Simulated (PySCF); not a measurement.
## A study: C₄H₂O₃, SMILES `O=C1C=CC(=O)O1`

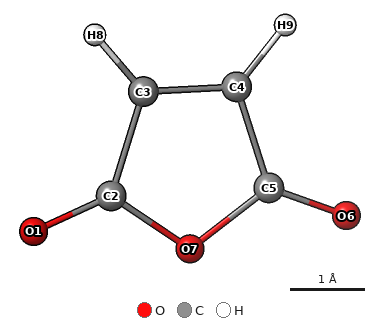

The molecule, with its atoms numbered as below. No frequency check shows the geometry to be a minimum.

Cartesian coordinates (Å):

```
O1       2.2291    0.6016    0.0000
C2       1.1237    0.1642    0.0000
C3       0.6646   -1.2550    0.0000
C4      -0.6646   -1.2550    0.0000
C5      -1.1237    0.1642    0.0000
O6      -2.2291    0.6016    0.0000
O7      -0.0000    0.9516    0.0000
H8       1.3575   -2.0745    0.0000
H9      -1.3575   -2.0745    0.0000
```

### 1. Bonding charge

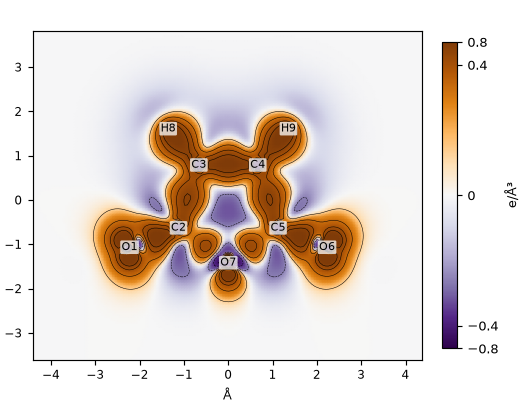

Deformation density (molecule less spherical, spin-averaged free atoms) in the molecular plane; colour scale in e/Å³, logarithmic beyond ±0.1; orange: gain, purple: loss.

Level of theory: CAM-B3LYP/def2-TZVP (PySCF), at a geometry from GFN2-xTB.

> Describe the bonding that the map shows.

C3–H8 and C4–H9: +0.83 e/Å³ at the bond critical point (bond length 1.07 Å, Mayer order 0.9). C3–C4: +0.82 e/Å³ at the bond critical point (bond length 1.33 Å, Mayer order 1.8). O1–C2 and C5–O6: +0.80 e/Å³ at the bond critical point (bond length 1.19 Å, Mayer order 2.2). C2–C3 and C4–C5: +0.61 e/Å³ at the bond critical point (bond length 1.49 Å, Mayer order 1.0). C5–O7 and C2–O7: +0.27 e/Å³ at the bond critical point (bond length 1.37 Å, Mayer order 1.1). In all, 2.4 electrons gather in the regions of gain relative to the promolecule.

> Where do the Hirshfeld charges lie?

The highest Hirshfeld charge is on C2 and C5 (+0.22 e), the lowest on O1 and O6 (−0.23 e).

### 2. Electrostatic potential

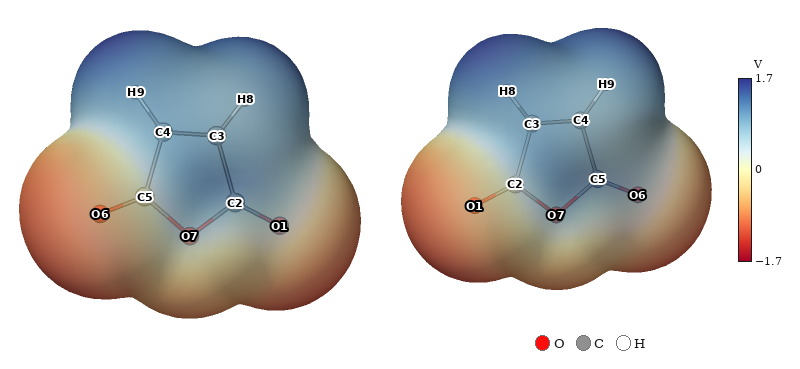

Electrostatic potential on the surface of electron density 0.001 a.u. (back view left, front view right).

> Where are the extremes of the potential on the surface?

Highest: 1.61 V, 1.3 Å from H9, and at like points elsewhere. Further maxima include 1.27 V, off the C5–O7 bond (2.0 Å from its atoms), and at like points elsewhere. Lowest: −1.22 V, 1.8 Å from O6, and at like points elsewhere. Further minima include −0.89 V, 1.8 Å from O7; 0.67 V, off the C3–C4 bond (2.1 to 2.2 Å from its atoms), and at like points elsewhere. The surface is sampled at points, so like sites can differ by a few per cent and only the strongest of them is named.

> What volume does the surface enclose, and what is the dipole moment?

About 104 Å³; the dipole moment is 4.2 D.

### 3. Excited states

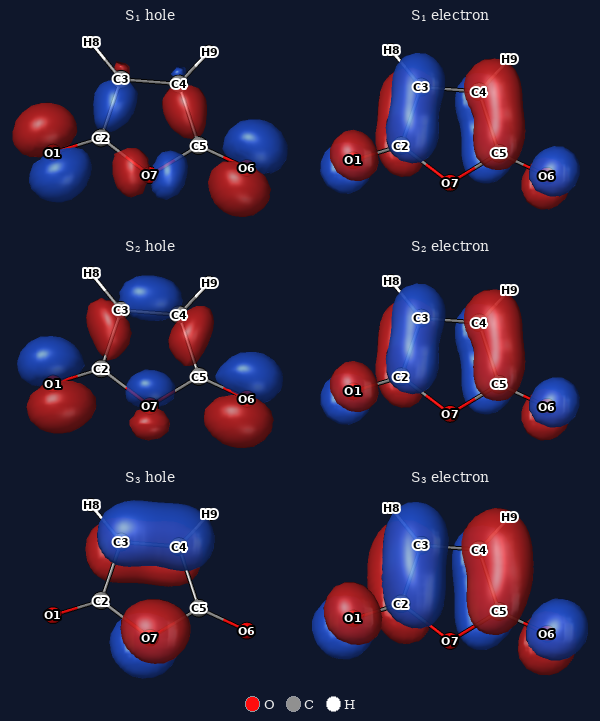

Leading natural transition orbitals (TDA singlet states).

Level of theory: CAM-B3LYP/6-311+G** (PySCF), at a geometry from GFN2-xTB.

> Describe these excited states.

By state:
- S₁: 4.13 eV (300 nm), f = 0.000 (very weak), n → π*; the leading pair carries 97 %; hole on O1 and O6 (34 % each), O7 (9 %) and C2 and C5 (6 % each), electron on C2, C3, C4 and C5 (16 % each) and O1 and O6 (15 % each); their centroids lie 0.6 Å apart.
- S₂: 4.81 eV (258 nm), f = 0.000 (dark), n → π*; the leading pair carries 94 %; hole on O1 and O6 (31 % each), O7 (10 %) and C3 and C4 (7 % each), electron on C2, C3, C4 and C5 (16 % each) and O1 and O6 (15 % each); their centroids lie 0.6 Å apart.
- S₃: 5.91 eV (210 nm), f = 0.027; the leading pair carries 98 %; hole on O7 (36 %), C3 and C4 (24 % each) and C2 and C5 (5 % each), electron on C2 and C5 (16 % each), O1 and O6 (16 % each) and C3 and C4 (15 % each); their centroids lie 0.1 Å apart.

### 4. In an electric field

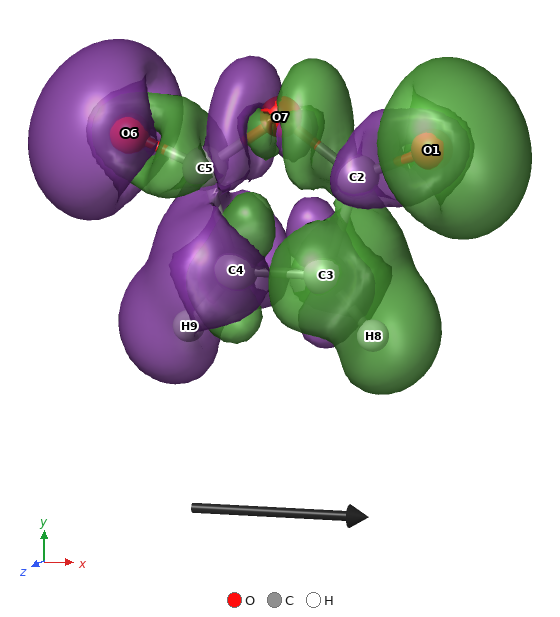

Change of the electron density in a uniform field of 0.41 V/Å along +x (arrow), surfaces at ±0.002 e/Å³ (purple: gain, green: loss).

PySCF calculation, PBE/6-311+G**, gas phase; geometry: GFN2-xTB. The basis has diffuse s and p functions alone, which still leaves polarisabilities too small, most of all across bonds.

> How large is the response?

The induced dipole is 1.65 D (along the field); α along this axis, from the fields in both directions, is 81 bohr³ (12.0 Å³).

> Which atoms gain and lose the most charge?

Electrons gather most on O6 (Hirshfeld charge changes by −0.042 e) and leave O1 most (+0.042 e); 0.124 electrons are displaced in all.

### 5. Magnetic shielding

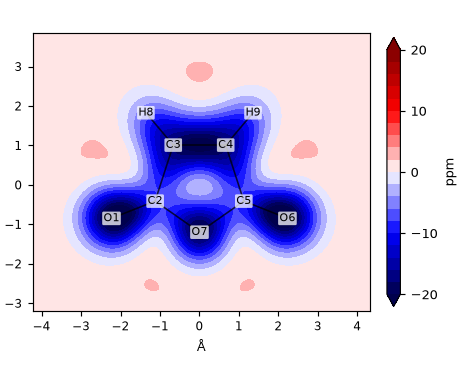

NICSzz (the component normal to the ring) 1.0 Å above the plane of the 5-membered ring C2/C3/C4/C5/O7; GIAO shieldings; atoms are projected onto the map; negative values mean shielding.

Level of theory: B3LYP/6-31G* (PySCF), at a geometry from GFN2-xTB.

> Classify the ring and give its NICS values.

It is neither clearly diatropic nor paratropic (non-aromatic): NICS(0) = −0.3, NICS(1) = −3.0, NICS(1)zz = −2.8 ppm.

### 6. The π system

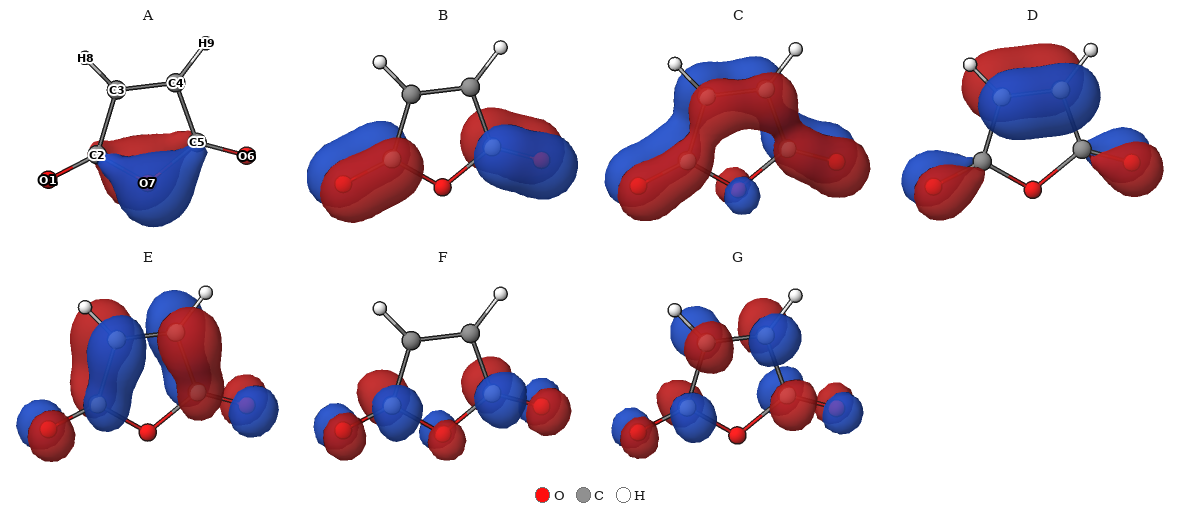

Natural orbitals of the π active space, CASSCF(8,7), singlet state, in order of falling occupation.

Level of theory: def2-SVP basis (PySCF), at a geometry from GFN2-xTB.

> What are the natural occupation numbers?

A 2.00, B 1.94, C 1.94, D 1.90, E 0.11, F 0.05, G 0.05.

> How multiconfigurational is the state?

The leading determinant weighs 0.89; the effective number of unpaired electrons, Σ n²(2−n)², is 0.13; the most occupied of the weakly occupied orbitals holds 0.11 e, as in an ordinary closed-shell π system. The active space lowers the energy by 2.43 eV against Hartree–Fock.

> Where does the lowest triplet lie relative to the singlet, at this geometry and within this active space?

4.01 eV above it by strongly contracted NEVPT2 (+3.94 eV by CASSCF); a small basis tends to put such gaps a few tenths of an eV too high. This is a vertical energy for π states alone; a state that uses lone pairs or σ orbitals may lie lower.

The PySCF runs shown took 22 s, 4.5 min, 52 s, 18 s and 22 s on 1 thread of Intel(R) Xeon(R) Platinum 8488C (Sapphire Rapids) (shared host).
